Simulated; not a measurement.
**Sc3BP2: from a guess to a relaxed structure**

Where does this trial cell of Sc3BP2 go when cell and atoms are let free?

Program: an electronic-structure code. Level of theory: DFT PBE, scalar-relativistic, plane waves, PAW. These are calculated values, not measurements.

## Step 1: The system as given

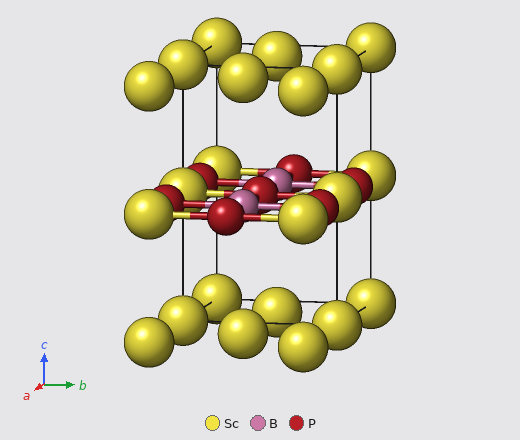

The starting structure, seen slightly off an axis (scandium yellow, boron pink, phosphorus red). 2×1×1 cells are drawn. Atoms on the faces are drawn again on the opposite ones.

As a file:

```
CELL_PARAMETERS angstrom
4.11725 0.00000 0.00000
0.00000 4.11725 0.00000
0.00000 0.00000 6.75049
ATOMIC_POSITIONS crystal
Sc 0.00000 0.00000 0.00000
Sc 0.00000 0.00000 0.50000
Sc 0.50000 0.50000 0.00000
B 0.50000 0.50000 0.50000
P 0.00000 0.50000 0.50000
P 0.50000 0.00000 0.50000
```

Recipe of the guess: random cell by space group and Wyckoff sites (P4/mmm, No. 123). Lengths come from tabulated atomic sizes and are only a guess.

## Step 2: A first look at the guess

Input file input.yaml:

```yaml
crystal:
  lattice:
    - [4.11725004, 0.0, 0.0]
    - [0.0, 4.11725004, 0.0]
    - [0.0, 0.0, 6.75049075]
  atoms:
    - { symbol: Sc, position: [0.0, 0.0, 0.0] }
    - { symbol: Sc, position: [0.0, 0.0, 0.5] }
    - { symbol: Sc, position: [0.5, 0.5, 0.0] }
    - { symbol: B, position: [0.5, 0.5, 0.5] }
    - { symbol: P, position: [0.0, 0.5, 0.5] }
    - { symbol: P, position: [0.5, 0.0, 0.5] }
basis:
  ecutwfc: 420
kpoints:
  mp_grid: { grid: [4, 4, 4] }
hamiltonian:
  xc: pbe
scf:
  occupations: { method: gaussian, width: 0.1 }
  lower_state_search: "off"
output:
  forces: true
  stress: true
  eigenvalues: true
```

Launch:

```
$ dft run input.yaml --threads 1 --pin off --max-ram 2560MiB --backend cpu --events-out ev --progress --plain --runs-dir out
```

Log, cut to the lines that bear on the results:

```text
[...]
SCF converged after 8 iterations
Free energy (F): -8064.501570 eV
[...]
E sigma→0 (E₀):  -8064.483108 eV
Entropy (-TS):   -0.036924 eV (-6.154 meV/atom)
Fermi energy:    9.120782 eV
[...]
--- Forces (eV/Å), atoms counted from 1 ---
  atom   1  Sc    -0.00000000     0.00000000     0.00000000
  atom   2  Sc     0.00000000     0.00000000     0.00000000
  atom   3  Sc     0.00000000    -0.00000000    -0.00000000
  atom   4  B      0.00000000    -0.00000000     0.00000000
  atom   5  P      0.00000000     0.00000000     0.00000000
  atom   6  P      0.00000000    -0.00000000     0.00000000
[...]
--- Stress (GPa, compression-positive) ---
       45.720285       0.000000       0.000000
        0.000000      45.720285       0.000000
        0.000000       0.000000      -6.916062
  P = ⅓ Tr σ = 28.1748 GPa (281.748 kbar)
--- Band table (eV; the first three rows and the last of 18) ---
[...]
```

It took 4.6 s on 1 thread of Intel Xeon at 2.70GHz, shared host; peak memory 0.4 GiB.

Read-out: pressure 28.2 GPa, largest force 0.00 eV/Å, gap on this mesh none (metal). A cheap, loose relaxation comes first.

(Continued in part 2 of 4.)
